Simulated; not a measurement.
Geometry relaxation, with input and output: AlSiH4OF3 (part 1 of 2)

AlSiH4OF3, computed with RKS B3LYP-D4/cc-pVDZ.

The input holds or restrains some coordinates. It belongs to a series of runs on one base structure; here: pulled along the bonds that form and break, towards end A.

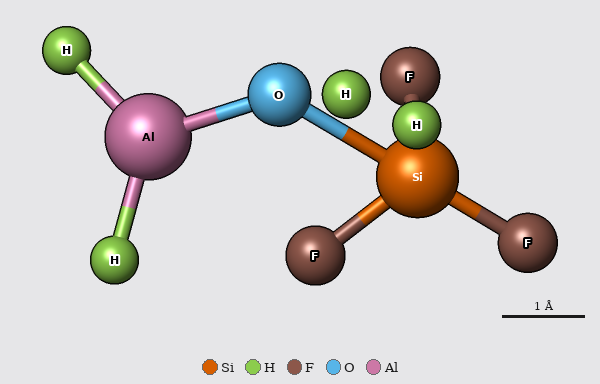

The input geometry (ball-and-stick view, seen at a tilt). Sticks mark near contacts.

## The input
```yaml
crystal:
  periodic: [false, false, false]
  atoms:
    - { symbol: Si, position_ang: [0.0, 0.0, 0.0] }
    - { symbol: H, position_ang: [0.0, 0.0, 1.81] }
    - { symbol: F, position_ang: [1.4994, 0.0, -0.5295] }
    - { symbol: F, position_ang: [-0.7489, 1.2974, -0.5295] }
    - { symbol: F, position_ang: [-0.7489, -1.2974, -0.5295] }
    - { symbol: O, position_ang: [-1.879, 0.0, 0.6243] }
    - { symbol: Al, position_ang: [-3.1927, -0.9643, -0.0916] }
    - { symbol: H, position_ang: [-2.9236, -2.4314, -0.5488] }
    - { symbol: H, position_ang: [-4.6133, -0.3425, -0.2619] }
    - { symbol: H, position_ang: [-0.9605, 0.0, 1.7351] }
basis:
  gaussian: { orbitals: cc-pVDZ }
hamiltonian:
  xc: b3lyp
  dispersion: d4
relax:
  f_tol: 0.15
  max_steps: 25
  restrain:
    - { distance: [0, 5], at: 2.88, k: 30.0 }
    - { distance: [9, 1], at: 1.86, k: 30.0 }
    - { distance: [0, 1], at: 1.46, k: 30.0 }
    - { distance: [9, 5], at: 1.01, k: 30.0 }
```

Run on 4 threads of Arm Neoverse V1, 24 GiB of memory available, shared host.

Launched with:
```bash
dft run input.yaml --threads 4 --pin off --max-ram 5120MiB --backend cpu --events-out ev --progress --plain --runs-dir out
```

## What the program printed
```
The last accepted step is kept in [file] (removed where the run ends without a failure and the disk answers)
Engine: dft, aarch64-unknown-linux-gnu
Functional definition: B3LYP
  parameter a0 = 0.2
  parameter ax = 0.72
  parameter ac = 0.81
  exchange = (1 - a0 - ax)*slater_x + ax*b88_x + a0*exact_x
  correlation = (1 - ac)*vwn_rpa_c + ac*lyp_c
1173 factors; integrals over basis functions are off by at most 5.3e-4 eV
mean field evaluation 1: about -24728.8569 eV, gradient 7.8e1 eV
mean field evaluation 2: about -24624.9431 eV, gradient 1.9e2 eV
mean field evaluation 4: about -24739.3649 eV, gradient 1.2e1 eV
mean field evaluation 8: about -24739.7047 eV, gradient 4.7e-1 eV
mean field evaluation 16: about -24739.7051 eV, gradient 2.3e-5 eV
mean field -24739.70509838 eV, -909.1673931912 hartree, gradient 2.3e-5 eV, S^2 0.000000; 0 other end points of the search recorded, 0 dependent functions left out
the calculation of the forces begins
reference -24739.70538324 eV, -909.1674036596 hartree; 33, 33 occupied and 79, 79 virtual orbitals, 1173 factors
relax step   1: F+E_penalty+E_count = -24740.07791707 eV  Δ(F+E_penalty+E_count) = +0.000e0 eV  max|allowed force component| = 4.833e0 eV/Å  E_restraint = 28.83657568 eV  max|allowed force component, restraints' pulls added| = 3.703e1 eV/Å  Δτ_max = 0.0000 Å  (28 SCF iters, accepted)
  distance Si 0 - O 5 = 1.9800 Å
  distance H 9 - H 1 = 0.9634 Å
  distance Si 0 - H 1 = 1.8100 Å
  distance H 9 - O 5 = 1.4414 Å
these checks for a lower state are left out or cut short: starts, cluster_reference, orbital_swaps, neighbouring_geometries, increment
1173 factors; integrals over basis functions are off by at most 1.4e-3 eV
mean field -24741.26333605 eV, -909.2246573692 hartree, gradient 1.9e-5 eV, S^2 0.000000; 0 other end points of the search recorded, 0 dependent functions left out
[... from here on the field's lines of each further geometry are left out, up to the last ...]
relax step   2: F+E_penalty+E_count = -24741.62014591 eV  Δ(F+E_penalty+E_count) = -1.542e0 eV  max|allowed force component| = 4.950e0 eV/Å  E_restraint = 14.01848963 eV  max|allowed force component, restraints' pulls added| = 2.563e1 eV/Å  Δτ_max = 0.1950 Å  (34 SCF iters, accepted)
relax step   3: F+E_penalty+E_count = -24742.96374616 eV  Δ(F+E_penalty+E_count) = -1.344e0 eV  max|allowed force component| = 5.560e0 eV/Å  E_restraint = 4.85291275 eV  max|allowed force component, restraints' pulls added| = 1.283e1 eV/Å  Δτ_max = 0.1948 Å  (34 SCF iters, accepted)
relax step   4: F+E_penalty+E_count = -24743.60543288 eV  Δ(F+E_penalty+E_count) = -6.417e-1 eV  max|allowed force component| = 5.392e0 eV/Å  E_restraint = 0.82554142 eV  max|allowed force component, restraints' pulls added| = 7.038e0 eV/Å  Δτ_max = 0.1937 Å  (28 SCF iters, accepted)
relax step   5: F+E_penalty+E_count = -24744.07041144 eV  Δ(F+E_penalty+E_count) = -4.650e-1 eV  max|allowed force component| = 2.467e0 eV/Å  E_restraint = 0.02403964 eV  max|allowed force component, restraints' pulls added| = 2.082e0 eV/Å  Δτ_max = 0.1991 Å  (27 SCF iters, accepted)
relax step   6: F+E_penalty+E_count = -24744.24985282 eV  Δ(F+E_penalty+E_count) = -1.794e-1 eV  max|allowed force component| = 1.415e0 eV/Å  E_restraint = 0.01331641 eV  max|allowed force component, restraints' pulls added| = 1.274e0 eV/Å  Δτ_max = 0.2000 Å  (28 SCF iters, accepted)
relax step   7: F+E_penalty+E_count = -24744.32695546 eV  Δ(F+E_penalty+E_count) = -7.710e-2 eV  max|allowed force component| = 1.054e0 eV/Å  E_restraint = 0.01459069 eV  max|allowed force component, restraints' pulls added| = 5.264e-1 eV/Å  Δτ_max = 0.1949 Å  (28 SCF iters, accepted)
relax step   8: F+E_penalty+E_count = -24744.39674771 eV  Δ(F+E_penalty+E_count) = -6.979e-2 eV  max|allowed force component| = 9.634e-1 eV/Å  E_restraint = 0.01290555 eV  max|allowed force component, restraints' pulls added| = 2.545e-1 eV/Å  Δτ_max = 0.2000 Å  (28 SCF iters, accepted)
relax step   9: F+E_penalty+E_count = -24744.44498939 eV  Δ(F+E_penalty+E_count) = -4.824e-2 eV  max|allowed force component| = 8.419e-1 eV/Å  E_restraint = 0.01653923 eV  max|allowed force component, restraints' pulls added| = 2.142e-1 eV/Å  Δτ_max = 0.1952 Å  (27 SCF iters, accepted)
relax step  10: F+E_penalty+E_count = -24744.46688499 eV  Δ(F+E_penalty+E_count) = -2.190e-2 eV  max|allowed force component| = 8.641e-1 eV/Å  E_restraint = 0.01616730 eV  max|allowed force component, restraints' pulls added| = 2.951e-1 eV/Å  Δτ_max = 0.1001 Å  (28 SCF iters, accepted)
relax step  11: F+E_penalty+E_count = -24744.53671954 eV  Δ(F+E_penalty+E_count) = -6.983e-2 eV  max|allowed force component| = 9.516e-1 eV/Å  E_restraint = 0.01740507 eV  max|allowed force component, restraints' pulls added| = 3.219e-1 eV/Å  Δτ_max = 0.1971 Å  (28 SCF iters, accepted)
relax step  12: F+E_penalty+E_count = -24744.57323624 eV  Δ(F+E_penalty+E_count) = -3.652e-2 eV  max|allowed force component| = 1.076e0 eV/Å  E_restraint = 0.01715707 eV  max|allowed force component, restraints' pulls added| = 3.704e-1 eV/Å  Δτ_max = 0.1951 Å  (28 SCF iters, accepted)
relax step  13: F+E_penalty+E_count = -24744.58183136 eV  Δ(F+E_penalty+E_count) = -8.595e-3 eV  max|allowed force component| = 1.051e0 eV/Å  E_restraint = 0.01731323 eV  max|allowed force component, restraints' pulls added| = 2.723e-1 eV/Å  Δτ_max = 0.0840 Å  (28 SCF iters, accepted)
the calculation of the forces begins
reference -24744.23979003 eV, -909.3340400356 hartree; 33, 33 occupied and 79, 79 virtual orbitals, 1173 factors
relax step  14: F+E_penalty+E_count = -24744.58895102 eV  Δ(F+E_penalty+E_count) = -7.120e-3 eV  max|allowed force component| = 1.035e0 eV/Å  E_restraint = 0.01665107 eV  max|allowed force component, restraints' pulls added| = 4.959e-2 eV/Å  Δτ_max = 0.0495 Å  (28 SCF iters, accepted)
```

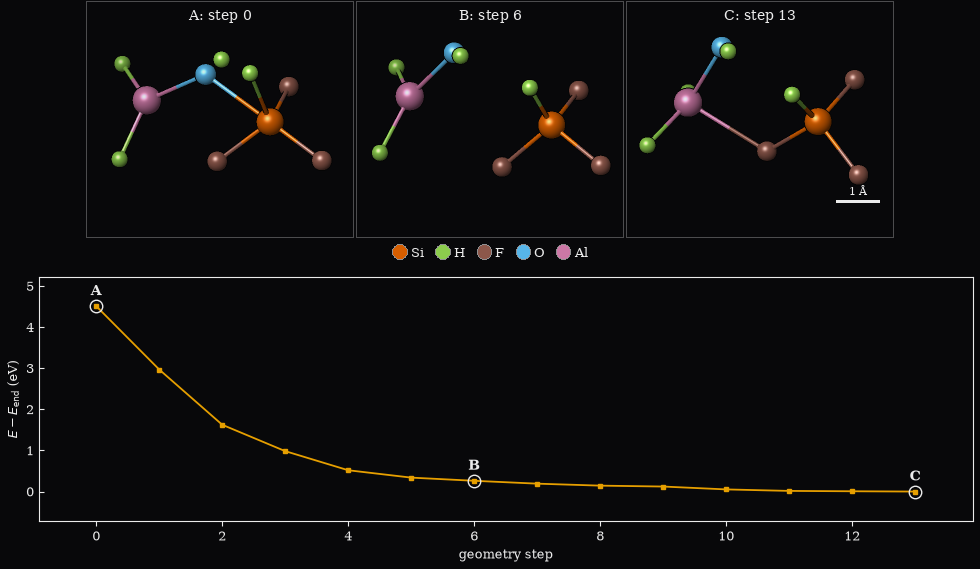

Frames of the restrained relaxation (ball-and-stick view, seen at a tilt) above the curves, on which the letters mark them (the first geometry is step 0 here and step 1 in the log).

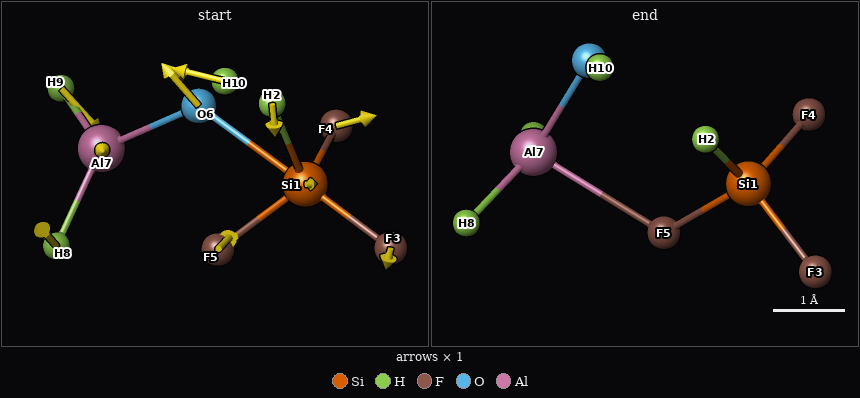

Before (left) and after (right) the restrained relaxation, at one scale (ball-and-stick view, seen at a tilt). The yellow arrows give the displacements, at true length. The atom that moves furthest after the best rigid fit is H9 (0.91 Å). By element the largest moves are H 0.91 Å, O 0.88 Å, F 0.77 Å, Al 0.29 Å, Si 0.22 Å. Distances before and after: Si1–O6 1.980 → 2.867 Å, O6–H10 1.441 → 0.984 Å, Si1–H2 1.810 → 1.463 Å, F5–Al7 2.505 → 2.184 Å. New bonds form: O6–H10 (1.44 → 0.98 Å). Bonds break: Si1–O6 (1.98 → 2.87 Å). Among the angles that change: O6–Al7–H9 120.0° → 113.1°, H2–Si1–F4 109.5° → 115.6°, H8–Al7–H9 120.0° → 125.9°. Over 13 geometry steps the energy falls by 4.511 eV. Largest force component: 4.8 eV/Å at the start, 1 eV/Å at the end. (Atoms are counted from 1 in the order of the input.)

```
  distance Si 0 - O 5 = 2.8671 Å
  distance H 9 - H 1 = 1.8755 Å
  distance Si 0 - H 1 = 1.4628 Å
  distance H 9 - O 5 = 0.9836 Å
1173 factors; integrals over basis functions are off by at most 6.8e-4 eV
mean field -24744.23950800 eV, -909.3340296711 hartree, gradient 1.5e-5 eV, S^2 0.000000; 1 other end points of the search recorded, 0 dependent functions left out
the calculation of the forces begins
reference -24744.23979003 eV, -909.3340400356 hartree; 33, 33 occupied and 79, 79 virtual orbitals, 1173 factors
Total energy: -24744.58923305 eV, -909.3468818297 hartree
Atom 0 at     0.082091     0.147188    -0.091753 Å, force    -0.365970     0.044867     0.135518 eV/Å
Atom 1 at     0.051164    -0.228323     1.321640 Å, force     0.443686     0.002820    -0.092993 eV/Å
Atom 2 at     1.489532    -0.247200    -0.790216 Å, force     0.017187    -0.032351    -0.027949 eV/Å
Atom 3 at    -0.210308     1.703967    -0.406213 Å, force     0.010070     0.002447     0.013796 eV/Å
Atom 4 at    -1.058636    -0.752807    -0.934006 Å, force     0.019801    -0.016243    -0.017711 eV/Å
Atom 5 at    -2.405816     0.002277     1.325883 Å, force     0.909502    -0.203950     0.325028 eV/Å
Atom 6 at    -2.988342    -1.067460     0.039003 Å, force    -0.049585    -0.008750    -0.000889 eV/Å
Atom 7 at    -2.851818    -2.639094     0.241690 Å, force     0.016779     0.041366    -0.013507 eV/Å
Atom 8 at    -3.961372    -0.343010    -0.976982 Å, force     0.033625    -0.038547     0.022025 eV/Å
Atom 9 at    -1.713995    -0.313739     1.949555 Å, force    -1.035094     0.208340    -0.343318 eV/Å
Dipole moment:     0.457322    -0.145905     0.291424 e Å
```

## Trajectory as extended XYZ (Å, eV, eV/Å), 14 frames, from step=1 to step=14
```
10
Properties=species:S:1:pos:R:3:forces:R:3 step=1 energy=-24740.07792
Si    0.0000    0.0000    0.0000   -3.9182   0.6213   2.4510
H     0.0000    0.0000    1.8100    1.2453   0.0202  -0.7331
F     1.4994    0.0000   -0.5295    1.0675  -0.0724   0.0510
F    -0.7489    1.2974   -0.5295    2.1982   3.2902  -2.3539
F    -0.7489   -1.2974   -0.5295    2.4985  -3.8480  -2.8953
O    -1.8790    0.0000    0.6243   -1.2583  -0.0687   4.8328
Al   -3.1927   -0.9643   -0.0916    0.5573   0.2104   0.5105
H    -2.9236   -2.4314   -0.5488   -0.1453  -0.3791  -0.0334
H    -4.6133   -0.3425   -0.2619   -0.2741   0.3114   0.0150
H    -0.9605    0.0000    1.7351   -1.9709  -0.0854  -1.8445
```

The B3LYP-D4/cc-pVDZ relaxation behind this (10 atoms in its input) needed 31 s on 4 threads of Arm Neoverse V1. The machine was shared, and the program was a development build.
